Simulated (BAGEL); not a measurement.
# singlet CH3N2OSi+: levels of theory compared

We compute a comparison of 5 runs (HF/STO-3G, HF/3-21G, B3LYP/6-31G*, PBE0/6-31G*, RI-MP2/6-31G*) of singlet CH3N2OSi+. 

The calculation is run with BAGEL 1.2.2.

3 further runs of the same task are left out: 1 that didn't finish, 2 set aside as unsound or not needed.

**1. Starting point**

The species is CH3N2OSi+ (8 atoms), meant as a singlet with charge +1. As SMILES of the parent species, `N#C[SiH]([NH])O`. The shape is that of a GFN2-xTB optimisation. This is one conformer, not always the lowest. That shape belongs to the parent species and isn't relaxed for this state.

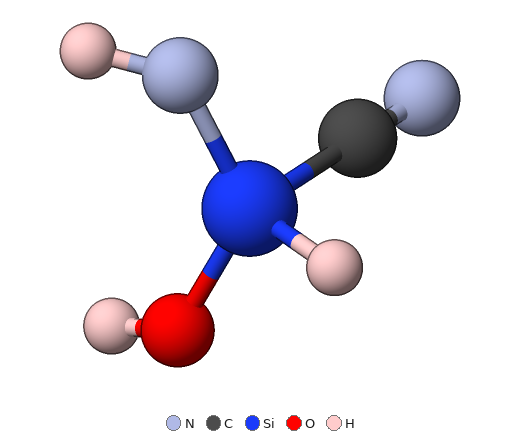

Viewed from a chosen angle; nitrogen light blue, carbon dark grey, silicon blue, oxygen red, hydrogen pink.

**2. A single-point energy at HF/STO-3G (density fitting with qzvpp-jkfit) (run 1)**

job.json

```json
{ "bagel": [

{
  "title": "molecule",
  "basis": "sto-3g",
  "df_basis": "qzvpp-jkfit",
  "angstrom": true,
  "geometry": [
    { "atom": "N", "xyz": [       1.174180,      -1.740930,       1.750500 ] },
    { "atom": "C", "xyz": [       0.703640,      -0.905060,       1.134490 ] },
    { "atom": "Si", "xyz": [      -0.120700,       0.475380,       0.112390 ] },
    { "atom": "N", "xyz": [       1.074950,       0.712190,      -1.022620 ] },
    { "atom": "O", "xyz": [      -1.648770,       0.013650,      -0.196260 ] },
    { "atom": "H", "xyz": [      -0.309480,       1.577110,       1.039680 ] },
    { "atom": "H", "xyz": [       1.029210,       0.540650,      -2.012820 ] },
    { "atom": "H", "xyz": [      -1.903030,      -0.672980,      -0.805350 ] }
  ]
},

{ "title": "hf", "charge": 1 },

{ "title": "print", "file": "orbitals.molden", "orbitals": true }

]}
```

Command:

```sh
$ BAGEL_NUM_THREADS=1 BAGEL job.json > job.out
```

What it wrote:

```text
* using 1 threads per process

  ===============================================================
  ===============================================================

  *** Geometry ***

  { "atom" : "N", "xyz" : [      2.218879,     -3.289881,      3.307966 ] },
  { "atom" : "C", "xyz" : [      1.329687,     -1.710316,      2.143875 ] },
  { "atom" : "Si", "xyz" : [     -0.228090,      0.898338,      0.212386 ] },
  { "atom" : "N", "xyz" : [      2.031361,      1.345844,     -1.932472 ] },
  { "atom" : "O", "xyz" : [     -3.115724,      0.025795,     -0.370878 ] },
  { "atom" : "H", "xyz" : [     -0.584832,      2.980306,      1.964710 ] },
  { "atom" : "H", "xyz" : [      1.944925,      1.021680,     -3.803679 ] },
  { "atom" : "H", "xyz" : [     -3.596206,     -1.271748,     -1.521891 ] },

  Number of auxiliary basis functions:      488

  Since a DF basis is specified, we compute 2- and 3-index integrals:
    o Being stored without compression. Storage requirement is 0.004 GB

  Number of basis functions:       32
  Number of electrons      :       45

    * METHOD: MOLECULE                             0.17

  *** RHF ***

  === Nuclear Repulsion ===
   200.6805650251

      * DIIS with orbital gradients will be used.

  === RHF iteration (sto-3g) ===
      0       -505.45243334          0.02844607           0.02
      1       -505.38014799          0.03715765           0.02
      2       -505.66618665          0.00404037           0.02
      3       -505.67544719          0.00150847           0.02
      4       -505.67760389          0.00044677           0.02
      5       -505.67784188          0.00012774           0.02
      6       -505.67785203          0.00005908           0.02
      7       -505.67785431          0.00003177           0.02
      8       -505.67785495          0.00001089           0.02
      9       -505.67785504          0.00000813           0.02
[... 11 lines of this table left out ...]
     21       -505.67785542          0.00000002           0.02
     22       -505.67785542          0.00000002           0.02
     23       -505.67785542          0.00000001           0.02
     24       -505.67785542          0.00000001           0.02
    * SCF iteration converged.

    * Permanent dipole moment:
           (   -0.243957,    -1.493203,     2.882979) a.u.

    * METHOD: HF                                   0.58

    * METHOD: PRINT                                0.00

  ===============================================================
```

Wall time 0.89 s (1 thread of Arm Neoverse V1, shared host).

**3. A single-point energy at HF/3-21G (density fitting with qzvpp-jkfit) (run 2)**

calc.json

```json
{ "bagel": [

{
  "title": "molecule",
  "basis": "3-21g",
  "df_basis": "qzvpp-jkfit",
  "angstrom": "true",
  "geometry": [
    { "atom": "N", "xyz": [    1.174180,   -1.740930,    1.750500 ] },
    { "atom": "C", "xyz": [    0.703640,   -0.905060,    1.134490 ] },
    { "atom": "Si", "xyz": [   -0.120700,    0.475380,    0.112390 ] },
    { "atom": "N", "xyz": [    1.074950,    0.712190,   -1.022620 ] },
    { "atom": "O", "xyz": [   -1.648770,    0.013650,   -0.196260 ] },
    { "atom": "H", "xyz": [   -0.309480,    1.577110,    1.039680 ] },
    { "atom": "H", "xyz": [    1.029210,    0.540650,   -2.012820 ] },
    { "atom": "H", "xyz": [   -1.903030,   -0.672980,   -0.805350 ] }
  ]
},
{ "title": "hf", "charge": 1 },
{ "title": "print", "file": "orbitals.molden", "orbitals": "true" }

]}
```

Command:

```sh
$ BAGEL_NUM_THREADS=1 BAGEL calc.json > calc.out
```

What it wrote:

```text
* using 1 threads per process

  ===============================================================
  ===============================================================

  *** Geometry ***

  { "atom" : "N", "xyz" : [      2.218879,     -3.289881,      3.307966 ] },
  { "atom" : "C", "xyz" : [      1.329687,     -1.710316,      2.143875 ] },
  { "atom" : "Si", "xyz" : [     -0.228090,      0.898338,      0.212386 ] },
  { "atom" : "N", "xyz" : [      2.031361,      1.345844,     -1.932472 ] },
  { "atom" : "O", "xyz" : [     -3.115724,      0.025795,     -0.370878 ] },
  { "atom" : "H", "xyz" : [     -0.584832,      2.980306,      1.964710 ] },
  { "atom" : "H", "xyz" : [      1.944925,      1.021680,     -3.803679 ] },
  { "atom" : "H", "xyz" : [     -3.596206,     -1.271748,     -1.521891 ] },

  Number of auxiliary basis functions:      488

  Since a DF basis is specified, we compute 2- and 3-index integrals:
    o Being stored without compression. Storage requirement is 0.012 GB

  Number of basis functions:       55
  Number of electrons      :       45

    * METHOD: MOLECULE                             0.18

  *** RHF ***

  === Nuclear Repulsion ===
   200.6805650251

      * DIIS with orbital gradients will be used.

  === RHF iteration (3-21g) ===
      0       -508.82622674          0.03096397           0.04
      1       -508.90120842          0.03025105           0.04
      2       -509.08763865          0.00528193           0.04
      3       -509.09858420          0.00227826           0.04
      4       -509.10283737          0.00071272           0.03
      5       -509.10334565          0.00036729           0.03
      6       -509.10343446          0.00014209           0.04
      7       -509.10345210          0.00006122           0.04
      8       -509.10345615          0.00003637           0.04
      9       -509.10345731          0.00002978           0.03
[... 16 lines of this table left out ...]
     26       -509.10346208          0.00000004           0.04
     27       -509.10346208          0.00000002           0.04
     28       -509.10346208          0.00000001           0.04
     29       -509.10346208          0.00000001           0.04
    * SCF iteration converged.

    * Permanent dipole moment:
           (   -0.328587,    -1.292030,     3.074073) a.u.

    * METHOD: HF                                   1.19

    * METHOD: PRINT                                0.01

  ===============================================================
```

It took 1.5 s on 1 thread of Arm Neoverse V1, shared host.

Runs 3 to 4 aren't shown in full; the table further down has their settings and results.

**4. A single-point energy at RI-MP2/6-31G(d) (density fitting with qzvpp-jkfit, spherical functions) (run 5)**

job.json

```json
{ "bagel" : [

{
  "title" : "molecule",
  "basis" : "6-31gs.json",
  "df_basis" : "qzvpp-jkfit",
  "angstrom" : true,
  "geometry" : [
    { "atom" : "N", "xyz" : [    1.174180,   -1.740930,    1.750500 ] },
    { "atom" : "C", "xyz" : [    0.703640,   -0.905060,    1.134490 ] },
    { "atom" : "Si", "xyz" : [   -0.120700,    0.475380,    0.112390 ] },
    { "atom" : "N", "xyz" : [    1.074950,    0.712190,   -1.022620 ] },
    { "atom" : "O", "xyz" : [   -1.648770,    0.013650,   -0.196260 ] },
    { "atom" : "H", "xyz" : [   -0.309480,    1.577110,    1.039680 ] },
    { "atom" : "H", "xyz" : [    1.029210,    0.540650,   -2.012820 ] },
    { "atom" : "H", "xyz" : [   -1.903030,   -0.672980,   -0.805350 ] }
  ]
},
{ "title" : "hf", "charge" : 1 },
{ "title" : "mp2", "charge" : 1, "ncore" : 9 }

]}
```

The basis set 6-31G* is read from a file made from the Basis Set Exchange's data (not shown).

Command:

```sh
$ BAGEL_NUM_THREADS=1 BAGEL job.json > job.out
```

What it wrote:

```text
* using 1 threads per process

  ===============================================================
  ===============================================================

  *** Geometry ***

  { "atom" : "N", "xyz" : [      2.218879,     -3.289881,      3.307966 ] },
  { "atom" : "C", "xyz" : [      1.329687,     -1.710316,      2.143875 ] },
  { "atom" : "Si", "xyz" : [     -0.228090,      0.898338,      0.212386 ] },
[... 4 lines of this table left out ...]
  { "atom" : "H", "xyz" : [     -3.596206,     -1.271748,     -1.521891 ] },

  Number of auxiliary basis functions:      488

  Since a DF basis is specified, we compute 2- and 3-index integrals:
    o Being stored without compression. Storage requirement is 0.025 GB

  Number of basis functions:       80
  Number of electrons      :       45

    * METHOD: MOLECULE                             0.24

  *** RHF ***

  === Nuclear Repulsion ===
   200.6805650251

      * DIIS with orbital gradients will be used.

  === RHF iteration (6-31gs.json) ===
      0       -511.42156988          0.02886044           0.06
      1       -511.55924085          0.02675851           0.05
      2       -511.83318537          0.00470544           0.06
[... 25 lines of this table left out ...]
     28       -511.85725822          0.00000001           0.05
    * SCF iteration converged.

    * Permanent dipole moment:
           (   -0.323067,    -1.385900,     3.022963) a.u.

    * METHOD: HF                                   1.77

  *** RHF ***

  === Nuclear Repulsion ===
   200.6805650251

      * DIIS with orbital gradients will be used.

  === RHF iteration (6-31gs.json) ===
      0       -511.85725822          0.00000001           0.05
    * SCF iteration converged.

    * Permanent dipole moment:
           (   -0.323067,    -1.385900,     3.022963) a.u.

  === DF-MP2 calculation ===

    * freezing 9 orbitals
    * 3-index integral transformation done
    * assembly done

      MP2 correlation energy:   -0.6506414997      0.03

      MP2 total energy:       -512.5078997155

    * METHOD: MP2                                  0.16

  ===============================================================
```

Wall time 2.3 s (1 thread of Arm Neoverse V1, shared host); peak memory 0.12 GiB.

**5. Overview of the runs**

```
run                                                                  level  frozen core orbitals  energy (Eh)  HOMO energy (eV)  LUMO energy (eV)  HOMO–LUMO gap (eV)  wall time
  1                           HF/STO-3G (density fitting with qzvpp-jkfit)                     –  -505.677855            -16.30             -7.43                8.87     0.89 s
  2                            HF/3-21G (density fitting with qzvpp-jkfit)                     –  -509.103462            -18.18             -9.83                8.35      1.5 s
  3   B3LYP/6-31G* (density fitting with qzvpp-jkfit, spherical functions)                     –  -513.666731            -15.09            -13.68                1.41       12 s
  4    PBE0/6-31G* (density fitting with qzvpp-jkfit, spherical functions)                     –  -513.266517            -15.40            -13.58                1.82       11 s
  5  RI-MP2/6-31G* (density fitting with qzvpp-jkfit, spherical functions)                     9  -512.507900                 –                 –                   –      2.3 s
```

**6. Results**

| quantity | value |
| --- | --- |
| run 5: total energy | -512.50790 Eh |
| run 5: correlation energy (9 core orbitals frozen) | -650.6 mEh |

**Reading.** Over runs 1, 2, 3, 4 the HOMO–LUMO gap runs from 1.41 eV (B3LYP/6-31G*) to 8.87 eV (HF/STO-3G). The two ends differ in method and basis. Totals of different functionals can't be ranked against each other. In run 1 the basis is minimal, so the values are rough. All runs together took 28 s, the longest 12 s.
